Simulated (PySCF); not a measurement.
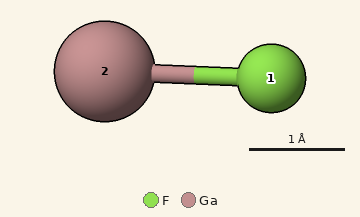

The input geometry (ball-and-stick view, seen at a tilt; atoms are numbered from 1 in the order of the input). Sticks mark near contacts. Bond lengths as drawn: F–Ga 1.80 Å.

## GaF (charge +1): geometry relaxation

The run: geometry relaxation of GaF, charge +1, multiplicity 2. Method and program: HF/6-31G*, UHF (PySCF 2.14.0).

The atoms were displaced at random from an optimised geometry. The geometry is that of the parent species in another charge or spin state. Figures and captions count atoms from 1; the log counts them from 0 in places.

The input (job.py)
```python
from pyscf import gto, scf, symm
from pyscf.hessian import thermo
from pyscf.geomopt.geometric_solver import kernel as optimise

mol = gto.Mole()
mol.atom = '''
F       -0.045980      -0.029595       0.009086
Ga      -0.023079       0.002411       1.809629
'''
mol.spin = 1
mol.charge = 1
mol.verbose = 3
mol.basis = '6-31g*'
mol.max_memory = 1860
mol.build()

mf = scf.UHF(mol)
mf.conv_tol = 1e-10
mf = mf.newton()
converged, mol_eq = optimise(mf, maxsteps=80)
print('converged:', converged)
print(mol_eq.tostring())

mf.reset(mol_eq)
mol = mol_eq
mf.kernel()
e_tot = mf.e_tot
print('Final energy', e_tot)
hess = mf.Hessian().kernel()
modes = thermo.harmonic_analysis(mol, hess)
thermo.dump_normal_mode(mol, modes)
symm.geom.TOLERANCE = 1e-3  # for the symmetry number
th = thermo.thermo(mf, modes['freq_au'], 298.15, 101325)
thermo.dump_thermo(mol, th)
```

Hardware: 1 thread of AMD EPYC (Zen 5), 16 GiB of memory available, shared host.

Command:
```bash
OMP_NUM_THREADS=1 python job.py
```

Log
```
#|     Arguments passed to driver run_optimizer():      |#
customengine              <pyscf.geomopt.geometric_solver.PySCFEngine object>
maxiter                   80
----------------------------------------------------------
Custom engine selected.
Bonds will be generated from interatomic distances less than 1.20 times sum of covalent radii
6 internal coordinates being used (instead of 6 Cartesians)
Internal coordinate system (atoms numbered from 1):
Distance 1-2
Translation-X 1-2
Translation-Y 1-2
Translation-Z 1-2
Rotation-A 1-2
Rotation-B 1-2
Rotation-C 1-2
<class 'geometric.internal.Distance'> : 1
<class 'geometric.internal.TranslationX'> : 1
<class 'geometric.internal.TranslationY'> : 1
<class 'geometric.internal.TranslationZ'> : 1
<class 'geometric.internal.RotationA'> : 1
<class 'geometric.internal.RotationB'> : 1
<class 'geometric.internal.RotationC'> : 1
> ===== Optimization Info: ====
> Job type: Energy minimization
> Maximum number of optimization cycles: 80
> Initial / maximum trust radius (Angstrom): 0.100 / 0.300
> Convergence Criteria:
> Will converge when all 5 criteria are reached:
>  |Delta-E| < 1.00e-06
>  RMS-Grad  < 3.00e-04
>  Max-Grad  < 4.50e-04
>  RMS-Disp  < 1.20e-03
>  Max-Disp  < 1.80e-03
> === End Optimization Info ===

Geometry optimization cycle 1
Cartesian coordinates (Angstrom)
 Atom        New coordinates             dX        dY        dZ
   F  -0.045980  -0.029595   0.009086    0.000000  0.000000  0.000000
  Ga  -0.023079   0.002411   1.809629    0.000000  0.000000  0.000000

WARN: Mole.unit (angstrom) is changed to Bohr

WARN: HOMO -0.322692911239378 >= LUMO -0.322692911239378

converged SCF energy = -2022.11219603593  <S^2> = 0.76805804  2S+1 = 2.0179772
--------------- SecondOrderUHF_Scanner gradients ---------------
         x                y                z
0 F    -0.0006751822    -0.0009436217    -0.0530847802
1 Ga     0.0006751822     0.0009436217     0.0530847802
----------------------------------------------
cycle 1: E = -2022.11219604  dE = -2022.11  norm(grad) = 0.0750911
Step    0 : Gradient = 5.310e-02/5.310e-02 (rms/max) Energy = -2022.1121960359
Hessian Eigenvalues: 5.00000e-02 5.00000e-02 5.00000e-02 ... 5.00000e-02 5.00000e-02 2.60401e-01

Geometry optimization cycle 2
Cartesian coordinates (Angstrom)
 Atom        New coordinates             dX        dY        dZ
   F  -0.045294  -0.028636   0.063024    0.000686  0.000959  0.053938
  Ga  -0.023765   0.001452   1.755691   -0.000686 -0.000959 -0.053938
converged SCF energy = -2022.11895524408  <S^2> = 0.75678968  2S+1 = 2.0067782
--------------- SecondOrderUHF_Scanner gradients ---------------
         x                y                z
0 F    -0.0000813164    -0.0001136462    -0.0063933311
1 Ga     0.0000813164     0.0001136462     0.0063933311
----------------------------------------------
cycle 2: E = -2022.11895524  dE = -0.00675921  norm(grad) = 0.0090437
Step    1 : Displace = 5.395e-02/5.395e-02 (rms/max) Trust = 1.000e-01 (=) Grad = 6.395e-03/6.395e-03 (rms/max) E (change) = -2022.1189552441 (-6.759e-03) Quality = 1.249
Hessian Eigenvalues: 5.00000e-02 5.00000e-02 5.00000e-02 ... 5.00000e-02 5.00000e-02 2.29040e-01

Geometry optimization cycle 3
Cartesian coordinates (Angstrom)
 Atom        New coordinates             dX        dY        dZ
   F  -0.045200  -0.028505   0.070410    0.000094  0.000131  0.007386
  Ga  -0.023859   0.001321   1.748305   -0.000094 -0.000131 -0.007386
converged SCF energy = -2022.11900037198  <S^2> = 0.7561088  2S+1 = 2.0060995
--------------- SecondOrderUHF_Scanner gradients ---------------
         x                y                z
0 F     0.0000420805     0.0000588109     0.0033084931
1 Ga    -0.0000420805    -0.0000588109    -0.0033084931
----------------------------------------------
cycle 3: E = -2022.11900037  dE = -4.51279e-05  norm(grad) = 0.00468003
Step    2 : Displace = 7.387e-03/7.387e-03 (rms/max) Trust = 1.414e-01 (+) Grad = 3.309e-03/3.309e-03 (rms/max) E (change) = -2022.1190003720 (-4.513e-05) Quality = 0.506
Hessian Eigenvalues: 5.00000e-02 5.00000e-02 5.00000e-02 ... 5.00000e-02 5.00000e-02 3.47566e-01

Geometry optimization cycle 4
Cartesian coordinates (Angstrom)
 Atom        New coordinates             dX        dY        dZ
   F  -0.045232  -0.028550   0.067891   -0.000032 -0.000045 -0.002519
  Ga  -0.023827   0.001366   1.750824    0.000032  0.000045  0.002519
converged SCF energy = -2022.11901557029  <S^2> = 0.75632848  2S+1 = 2.0063185
--------------- SecondOrderUHF_Scanner gradients ---------------
         x                y                z
0 F    -0.0000012640    -0.0000017666    -0.0000993818
1 Ga     0.0000012640     0.0000017666     0.0000993818
----------------------------------------------
cycle 4: E = -2022.11901557  dE = -1.51983e-05  norm(grad) = 0.000140581
Step    3 : Displace = 2.519e-03/2.519e-03 (rms/max) Trust = 1.414e-01 (=) Grad = 9.941e-05/9.941e-05 (rms/max) E (change) = -2022.1190155703 (-1.520e-05) Quality = 0.965
Hessian Eigenvalues: 5.00000e-02 5.00000e-02 5.00000e-02 ... 5.00000e-02 5.00000e-02 3.58006e-01

Geometry optimization cycle 5
Cartesian coordinates (Angstrom)
 Atom        New coordinates             dX        dY        dZ
   F  -0.045231  -0.028548   0.067965    0.000001  0.000001  0.000073
  Ga  -0.023828   0.001364   1.750750   -0.000001 -0.000001 -0.000073
converged SCF energy = -2022.1190155843  <S^2> = 0.75632184  2S+1 = 2.0063119
--------------- SecondOrderUHF_Scanner gradients ---------------
         x                y                z
0 F    -0.0000000197    -0.0000000275    -0.0000015467
1 Ga     0.0000000197     0.0000000275     0.0000015467
----------------------------------------------
cycle 5: E = -2022.11901558  dE = -1.40117e-08  norm(grad) = 2.18792e-06
```

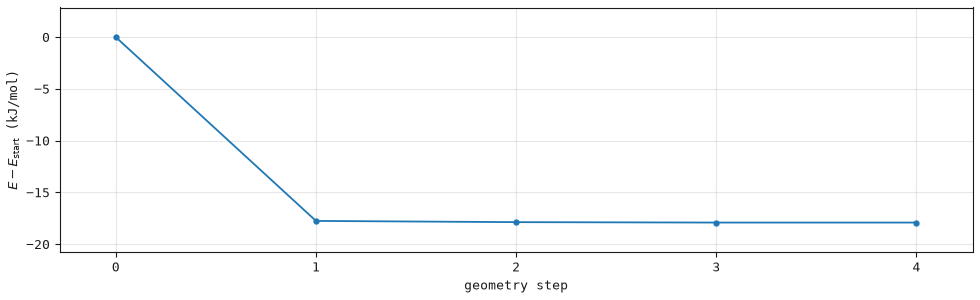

Progress of the relaxation, step by step (steps are counted from 0).

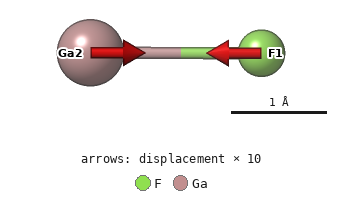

The starting structure with the displacements as red arrows, magnified 10 times (ball-and-stick view, seen at a tilt). The two geometries are laid on each other by the best rigid fit. The largest moves after the best rigid fit, 0.059 Å, are those of F1 and Ga2. Largest moves by element: Ga 0.059 Å, F 0.059 Å. Distances before and after: F1–Ga2 1.801 → 1.683 Å. The energy falls by 17.9 kJ/mol in 4 geometry steps. The largest force component goes from 2.7 to under 0.0001 eV/Å. (Atoms are counted from 1 in the order of the input.)

```
Step    4 : Displace = 7.347e-05/7.347e-05 (rms/max) Trust = 2.000e-01 (+) Grad = 1.547e-06/1.547e-06 (rms/max) E (change) = -2022.1190155843 (-1.401e-08) Quality = 1.015
Hessian Eigenvalues: 5.00000e-02 5.00000e-02 5.00000e-02 ... 5.00000e-02 5.00000e-02 3.58006e-01
Converged! =D

converged: True
F          -0.04523112       -0.02854838        0.06796484
Ga         -0.02382788        0.00136438        1.75075016

WARN: HOMO -0.308246128937398 >= LUMO -0.308246128937398

converged SCF energy = -2022.11901558429  <S^2> = 0.75632145  2S+1 = 2.0063115
Final energy -2022.119015584293
Mode                                 0
Irrep
Freq [cm^-1]                      790.2609
Reduced mass [au]                  22.5043
Force const [Dyne/A]                8.2805
Char temp [K]                    1137.0095
Normal mode                   x     y     z
       0   F                 0.00  0.00  0.20
       1  Ga                -0.00 -0.00 -0.06
temperature 298.1500 [K]
pressure 101325.00 [Pa]
Rotational constants [GHz] inf 11.94779 11.94779
Symmetry number 1
Zero-point energy (ZPE) 0.00180 [Eh]   4726.810 [J/mol]
                           tot       elec      trans        rot        vib
Entropy [J/mol/K]       231.663      5.763    164.688     60.311      0.901
Cv [J/mol/K]             23.577      0.000     12.472      8.314      2.790
Cp [J/mol/K]             31.891      0.000     20.786      8.314      2.790
Internal energy [J/mol]                      3718.434   2478.956   4940.157
Internal energy [Eh]   -2022.11477  -2022.11902
Enthalpy [J/mol]                             6197.391   2478.956   4940.157
Enthalpy [Eh]          -2022.11383
Gibbs free energy [J/mol]                  -42904.218 -15502.802   4671.487
Gibbs free energy [Eh] -2022.14014
```

Trajectory as extended XYZ (Å, eV, eV/Å), 5 frames, from step=0 to step=4
```
2
Properties=species:S:1:pos:R:3:forces:R:3 step=0 energy=-55024.47600
F    -0.0460   -0.0296    0.0091    0.0347   0.0485   2.7297
Ga   -0.0231    0.0024    1.8096   -0.0347  -0.0485  -2.7297
2
Properties=species:S:1:pos:R:3:forces:R:3 step=1 energy=-55024.65993
F    -0.0453   -0.0286    0.0630    0.0042   0.0058   0.3288
Ga   -0.0238    0.0015    1.7557   -0.0042  -0.0058  -0.3288
2
Properties=species:S:1:pos:R:3:forces:R:3 step=2 energy=-55024.66115
F    -0.0452   -0.0285    0.0704   -0.0022  -0.0030  -0.1701
Ga   -0.0239    0.0013    1.7483    0.0022   0.0030   0.1701
2
Properties=species:S:1:pos:R:3:forces:R:3 step=3 energy=-55024.66157
F    -0.0452   -0.0285    0.0679    0.0001   0.0001   0.0051
Ga   -0.0238    0.0014    1.7508   -0.0001  -0.0001  -0.0051
2
Properties=species:S:1:pos:R:3:forces:R:3 step=4 energy=-55024.66157
F    -0.0452   -0.0285    0.0680    0.0000   0.0000   0.0001
Ga   -0.0238    0.0014    1.7508    0.0000   0.0000  -0.0001
```

Results in brief

```tsv
quantity	value
outcome	converged
total energy	−2022.119016 hartree
basis functions	46
⟨S²⟩	0.756
zero-point energy	0.001800 hartree
wavenumbers, lowest and highest	790 cm⁻¹
wall time	17 s
peak memory	0.14 GiB
```

Notes

Also noted for this run: dipole of an ion depends on the origin.
